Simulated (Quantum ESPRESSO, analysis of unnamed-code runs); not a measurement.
# ΔSCF for N_C-V_Si (Si site 2) axial in SiC (P6_3mc) (Quantum ESPRESSO), part 2 of 2

Aim: an excitation within one spin channel of N_C-V_Si (Si site 2) axial in SiC (P6_3mc) at charge −1. Model: a cell of 96 host atoms with 1 site emptied and 1 N put on a site of the host.

Quantum ESPRESSO 7.5; Quantum ESPRESSO plane-wave DFT, LDA, GBRV 1.5 LDA potentials; Delta-SCF excited state of a defect supercell.

So far: Starting point; Relaxation of the ground state.

**3. Relaxation with one electron moved**

Level of this step: Quantum ESPRESSO plane-wave DFT, LDA, GBRV 1.5 LDA potentials; Delta-SCF by typed occupations, relaxation of all atoms (Quantum ESPRESSO).

With occupations typed band by band, the forces are those of the excited state. The program orders bands by energy in each iteration, so the occupations follow the order, not the orbital.

One spin-down electron is taken from band 190 and put into bands 191 to 192, in equal parts; the levels lie 1.03 eV apart.

pw.in reads:

```
&CONTROL
  calculation = 'relax'
  prefix = 'pwscf'
  outdir = './tmp'
  pseudo_dir = './pseudo'
  tprnfor = .true.
  disk_io = 'low'
  nstep = 90
  forc_conv_thr = 0.00047
  etot_conv_thr = 0.0001
/
&SYSTEM
  ibrav = 0
  nat = 95
  ntyp = 3
  ecutwfc = 45
  ecutrho = 360
  nbnd = 200
  occupations = 'from_input'
  nspin = 2
  starting_magnetization(1) = 0.125
  starting_magnetization(2) = 0.125
  starting_magnetization(3) = 0.1
  tot_charge = -1
  nosym = .true.
/
&ELECTRONS
  conv_thr = 1d-07
  electron_maxstep = 140
  mixing_beta = 0.25
  startingpot = 'file'
  startingwfc = 'file'
/
&IONS
  ion_dynamics = 'bfgs'
/
ATOMIC_SPECIES
Si    28.0850 si_lda_v1.uspp.F.UPF
C     12.0110 c_lda_v1.2.uspp.F.UPF
N     14.0070 n_lda_v1.2.uspp.F.UPF
CELL_PARAMETERS angstrom
   9.1737400652    5.2964611638    0.0000000000
  -9.1737400652    5.2964611638    0.0000000000
   0.0000000000    0.0000000000   10.0106189376
ATOMIC_POSITIONS crystal
Si    -0.0006743263   -0.0005698297    0.5003952074
Si     0.1670914025    0.3336740373    0.5004864605
[... 28 atom lines left out ...]
Si    -0.0036767372    0.6645732391    0.7490500154
[... 25 atom lines left out ...]
Si     0.8318269440    0.3355781077    0.7491565153
[... 7 atom lines left out ...]
C      0.6663225672    0.3214322923    0.6814498741
[... 21 atom lines left out ...]
C      0.4878724545    0.5000536613    0.6814042746
[... 1 atom line left out ...]
C      0.8450554579    0.6788306780    0.6812956548
[... 4 atom lines left out ...]
N      0.6662028818    0.5000066083    0.9611557509
C      0.8309251158    0.8303640253    0.9378431165
K_POINTS gamma
OCCUPATIONS
1 1 1 1 1 1 1 1 1 1
1 1 1 1 1 1 1 1 1 1
1 1 1 1 1 1 1 1 1 1
1 1 1 1 1 1 1 1 1 1
1 1 1 1 1 1 1 1 1 1
1 1 1 1 1 1 1 1 1 1
1 1 1 1 1 1 1 1 1 1
1 1 1 1 1 1 1 1 1 1
1 1 1 1 1 1 1 1 1 1
1 1 1 1 1 1 1 1 1 1
1 1 1 1 1 1 1 1 1 1
1 1 1 1 1 1 1 1 1 1
1 1 1 1 1 1 1 1 1 1
1 1 1 1 1 1 1 1 1 1
1 1 1 1 1 1 1 1 1 1
1 1 1 1 1 1 1 1 1 1
1 1 1 1 1 1 1 1 1 1
1 1 1 1 1 1 1 1 1 1
1 1 1 1 1 1 1 1 1 1
1 1 0 0 0 0 0 0 0 0

1 1 1 1 1 1 1 1 1 1
1 1 1 1 1 1 1 1 1 1
1 1 1 1 1 1 1 1 1 1
1 1 1 1 1 1 1 1 1 1
1 1 1 1 1 1 1 1 1 1
1 1 1 1 1 1 1 1 1 1
1 1 1 1 1 1 1 1 1 1
1 1 1 1 1 1 1 1 1 1
1 1 1 1 1 1 1 1 1 1
1 1 1 1 1 1 1 1 1 1
1 1 1 1 1 1 1 1 1 1
1 1 1 1 1 1 1 1 1 1
1 1 1 1 1 1 1 1 1 1
1 1 1 1 1 1 1 1 1 1
1 1 1 1 1 1 1 1 1 1
1 1 1 1 1 1 1 1 1 1
1 1 1 1 1 1 1 1 1 1
1 1 1 1 1 1 1 1 1 1
1 1 1 1 1 1 1 1 1 0
0.5 0.5 0 0 0 0 0 0 0 0
```

On the command line:

```
$ OMP_NUM_THREADS=1 mpirun -n 4 pw.x -in pw.in > pw.out
```

Log:

```text
[shortened: banners, details of potentials and solvers, and blank lines are left out]
[banner, memory and clock lines left out]
     gamma-point specific algorithms are used
     one sub-group per band group will be used
     bravais-lattice index     =            0
     lattice parameter (alat)  =      20.0177  a.u.
     unit-cell volume          =    6564.7735 (a.u.)^3
     number of atoms/cell      =           95
     number of atomic types    =            3
     number of electrons       =       382.00
     number of Kohn-Sham states=          200
     kinetic-energy cutoff     =      45.0000  Ry
     charge density cutoff     =     360.0000  Ry
     scf convergence threshold =      1.0E-07
     mixing beta               =       0.2500
     number of iterations used =            8  plain     mixing
     energy convergence thresh.=      1.0E-04
     force convergence thresh. =      4.7E-04
     Exchange-correlation= SLA  PZ   NOGX NOGC
                           (   1   1   0   0   0   0   0)
     nstep                     =           90
     crystal axes: (cart. coord. in units of alat)
               a(1) = (   0.866025   0.500000   0.000000 )
               a(2) = (  -0.866025   0.500000   0.000000 )
               a(3) = (   0.000000   0.000000   0.945029 )
     PseudoPot. # 1 for Si read from file:
     si_lda_v1.uspp.F.UPF
     Pseudo is Ultrasoft + core correction, Zval =  4.0
[...]
PseudoPot. # 2 for C  read from file:
     c_lda_v1.2.uspp.F.UPF
     Pseudo is Ultrasoft + core correction, Zval =  4.0
     PseudoPot. # 3 for N  read from file:
     n_lda_v1.2.uspp.F.UPF
     Pseudo is Ultrasoft + core correction, Zval =  5.0
     atomic species   valence    mass     pseudopotential
     Si                4.00    28.08500     Si( 1.00)
     C                 4.00    12.01100     C ( 1.00)
     N                 5.00    14.00700     N ( 1.00)
     Starting magnetic structure
     atomic species   magnetization
     Si              0.125
     C               0.125
     N               0.100
     No symmetry found
     site n.     atom                  positions (alat units)
         1        Si     tau(   1) = (  -0.0000905  -0.0006221   0.4728880  )
[...]
number of k points=     1
                       cart. coord. in units 2pi/alat
        k(    1) = (   0.0000000   0.0000000   0.0000000), wk =   1.0000000
     Dense  grid:   378706 G-vectors     FFT dimensions: ( 125, 125, 120)
     Smooth grid:   133853 G-vectors     FFT dimensions: (  90,  90,  81)
     Occupations read from input
      Spin-up
        1.0000   1.0000   1.0000   1.0000   1.0000   1.0000   1.0000   1.0000
[...]
Spin-down
[...]
./tmp/pwscf.save/charge-density
     Self-consistent Calculation
     iteration #  1     ecut=    45.00 Ry     beta= 0.25
     total energy              =   -1015.38401916 Ry
     estimated scf accuracy    <       0.02351187 Ry
     total magnetization       =     2.00 Bohr mag/cell
[...]
iteration #  8     ecut=    45.00 Ry     beta= 0.25
[...]
k = 0.0000 0.0000 0.0000 ( 16713 PWs)   bands (ev):
    -6.6900  -6.0301  -5.0119  -4.9328  -4.8567  -4.8505  -4.8505  -4.7942
[...]
k = 0.0000 0.0000 0.0000 ( 16713 PWs)   bands (ev):
    -6.6318  -5.9981  -4.9965  -4.9110  -4.8461  -4.8402  -4.8402  -4.7683
[...]
highest occupied, lowest unoccupied level (ev):    10.1031    9.6239
!    total energy              =   -1015.39415316 Ry
     estimated scf accuracy    <          3.2E-10 Ry
[...]
total magnetization       =     2.00 Bohr mag/cell
     absolute magnetization    =     2.10 Bohr mag/cell
     convergence has been achieved in   8 iterations
     Forces acting on atoms (cartesian axes, Ry/au):
     atom    1 type  1   force =    -0.00002852    0.00020845   -0.00002409
[...]
Total force =     0.003488     Total SCF correction =     0.000020
[...]
number of scf cycles    =   8
     number of bfgs steps    =   7
     energy             old  =   -1015.3941257517 Ry
     energy             new  =   -1015.3941531589 Ry
     CASE: energy            _new < energy            _old
     new trust radius        =       0.0025192698 bohr
[...]
ATOMIC_POSITIONS (crystal)
Si              -0.0004683884       -0.0003640852        0.5007253256
[...]
Self-consistent Calculation
     iteration #  1     ecut=    45.00 Ry     beta= 0.25
     total energy              =   -1015.39416747 Ry
     estimated scf accuracy    <       0.00001074 Ry
     total magnetization       =     2.00 Bohr mag/cell
[...]
iteration #  7     ecut=    45.00 Ry     beta= 0.25
[...]
k = 0.0000 0.0000 0.0000 ( 16713 PWs)   bands (ev):
    -6.6894  -6.0299  -5.0115  -4.9328  -4.8565  -4.8507  -4.8507  -4.7947
[...]
k = 0.0000 0.0000 0.0000 ( 16713 PWs)   bands (ev):
    -6.6314  -5.9979  -4.9961  -4.9111  -4.8459  -4.8404  -4.8404  -4.7688
[...]
highest occupied, lowest unoccupied level (ev):    10.1028    9.6245
!    total energy              =   -1015.39416758 Ry
     estimated scf accuracy    <          6.6E-10 Ry
[...]
total magnetization       =     2.00 Bohr mag/cell
     absolute magnetization    =     2.10 Bohr mag/cell
     convergence has been achieved in   7 iterations
     Forces acting on atoms (cartesian axes, Ry/au):
     atom    1 type  1   force =     0.00003147    0.00014236    0.00007300
[...]
Total force =     0.002155     Total SCF correction =     0.000024
[...]
bfgs converged in   9 scf cycles and   8 bfgs steps
[...]
End of BFGS Geometry Optimization
     Final energy             =   -1015.3941675848 Ry
[...]
ATOMIC_POSITIONS (crystal)
Si              -0.0004683884       -0.0003640852        0.5007253256
```

The steps of the relaxation:

```tsv
step	energy less that of the first step (eV)
0	0.0000
1	-0.0408
2	-0.0509
3	-0.0584
4	-0.0639
5	-0.0657
6	-0.0664
7	-0.0668
8	-0.0670
```

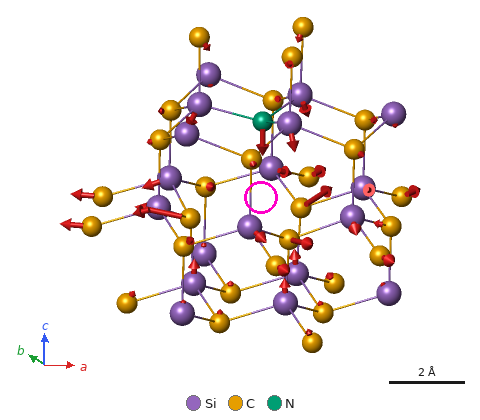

Displacements in the relaxation near the centre, exaggerated; the longest in the cell stands for 0.04 Å. A ring marks the centre wherever it is empty.

The atoms that moved most (Å):

```tsv
atom	dx	dy	dz	length
C87	-0.036	-0.021	0.007	0.042
C65	0.035	-0.020	0.006	0.040
C89	0.000	0.039	0.008	0.039
N94	0.000	0.000	-0.024	0.024
C42	-0.019	-0.010	0.001	0.021
C17	-0.017	-0.011	0.001	0.021
C66	0.018	-0.010	0.000	0.020
C41	0.000	0.020	0.001	0.020
```

From the first step to the last the energy fell by 0.067 eV, and the largest move was 0.042 Å (C87).

**4. Single points along the line**

The straight line between the two minima reduces the change of structure to one coordinate; points past both ends test how harmonic the wells are.

R(λ) = R₀ + λ (R₁ − R₀), centre of mass held: λ = 0 is the minimum of the ground state, λ = 1 that of the excited state. One of the runs, excited state at λ = 0:

pw.in, as its differences from that of step 3:

```diff
@@ -1,3 +1,3 @@
 &CONTROL
-  calculation = 'relax'
+  calculation = 'scf'
   prefix = 'pwscf'
@@ -7,5 +7,2 @@
   disk_io = 'low'
-  nstep = 90
-  forc_conv_thr = 0.00047
-  etot_conv_thr = 0.0001
 /
@@ -32,5 +29,2 @@
   startingwfc = 'file'
-/
-&IONS
-  ion_dynamics = 'bfgs'
 /
```

Log:

```text
[shortened: banners, details of potentials and solvers, and blank lines are left out]
[banner, memory and clock lines left out]
     gamma-point specific algorithms are used
     one sub-group per band group will be used
     bravais-lattice index     =            0
     lattice parameter (alat)  =      20.0177  a.u.
     unit-cell volume          =    6564.7735 (a.u.)^3
     number of atoms/cell      =           95
     number of atomic types    =            3
     number of electrons       =       382.00
     number of Kohn-Sham states=          200
     kinetic-energy cutoff     =      45.0000  Ry
     charge density cutoff     =     360.0000  Ry
     scf convergence threshold =      1.0E-07
     mixing beta               =       0.2500
     number of iterations used =            8  plain     mixing
     Exchange-correlation= SLA  PZ   NOGX NOGC
                           (   1   1   0   0   0   0   0)
     crystal axes: (cart. coord. in units of alat)
[...]
total energy              =   -1015.31254919 Ry
     estimated scf accuracy    <       0.60924896 Ry
     total magnetization       =     2.00 Bohr mag/cell
[...]
iteration # 11     ecut=    45.00 Ry     beta= 0.25
[...]
k = 0.0000 0.0000 0.0000 ( 16713 PWs)   bands (ev):
    -6.7770  -6.0472  -5.0088  -4.9247  -4.8491  -4.8488  -4.8485  -4.8008
[...]
k = 0.0000 0.0000 0.0000 ( 16713 PWs)   bands (ev):
    -6.7183  -6.0198  -4.9955  -4.9021  -4.8403  -4.8401  -4.8388  -4.7762
[...]
highest occupied, lowest unoccupied level (ev):    10.1859    9.5956
!    total energy              =   -1015.38924557 Ry
     estimated scf accuracy    <       0.00000008 Ry
[...]
total magnetization       =     2.00 Bohr mag/cell
     absolute magnetization    =     2.10 Bohr mag/cell
     convergence has been achieved in  11 iterations
     Forces acting on atoms (cartesian axes, Ry/au):
     atom    1 type  1   force =    -0.00063896   -0.00006523    0.00380601
[...]
Total force =     0.068692     Total SCF correction =     0.000704
```

Energies over each state's relaxed minimum (eV):

```tsv
λ	Q (amu½ Å)	excited state	ground state
-0.4	-0.182	0.1304	0.0098
0	0.000	0.0670	0.0000
0.5	0.227	0.0171	0.0151
1	0.454	0.0000	0.0608
1.4	0.636	0.0100	0.1193
```

**5. Configuration-coordinate diagram**

Each curve is fitted by a parabola E = ½ Ω² Q² through its minimum; S = relaxation energy / ħΩ.

ΔQ = 0.454 amu½ Å, ΔR = 0.112 Å, modal mass 16.6 amu.

```tsv
state	ħΩ (meV)	relaxation energy (eV)	S	largest miss (meV)
excited state	51.9	0.067	1.29	0.7
ground state	49.6	0.061	1.22	0.1
```

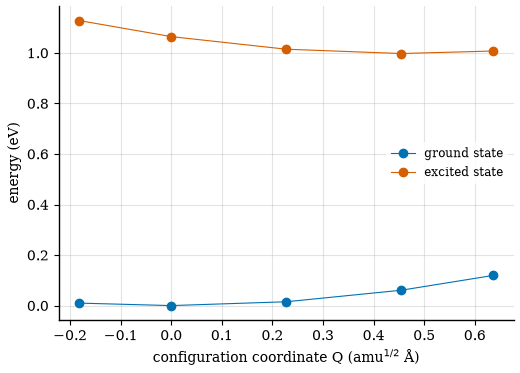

The computed points of both states, on one scale.

**6. Results**

- relaxed excitation energy (LDA): 1.00 eV
- vertical energy up: 1.06 eV
- vertical energy down: 0.94 eV
- ΔQ: 0.45 amu½ Å
- Huang–Rhys factor on the line (ground state): 1.2

**Reading.** The relaxed excitation costs 1.00 eV, with vertical energies of 1.06 eV up and 0.94 eV down. From the minimum of the ground state to that of the excited state the largest moves are about 0.04 Å, by 3 C atoms, 2.0 Å from the defect's centre. The vertical energy up is 0.03 eV above the difference of the two Kohn–Sham levels. Both levels gather near the centre or stand apart from the bands in the table of levels, so this is read as a transition between defect levels. The occupation is shared over close levels; a relaxation onto one of them, such as a Jahn–Teller distortion, wasn't tried, so ΔQ and S leave it out. No dipole was computed. Other multiplets of this configuration, such as singlets, are out of reach. Limits: one start from small random displacements, which can miss a deeper distorted minimum; one cell of 95 atoms at the zone centre, images 10.0 Å apart; that one point can miss the host's band edges, so a level near an edge may be bound by the sampling alone; LDA makes the gap too small and tends to spread out bound carriers.

[Logs are printed without paths, hosts, clocks, repeated set-up lines and the standing remarks that a program may print on its own settings, such as how far it seeks lower states.]

[Hosts, paths, dates, database ids (printed as entryN), source tags and the programs' standing remarks are cut or masked in the printed files.]
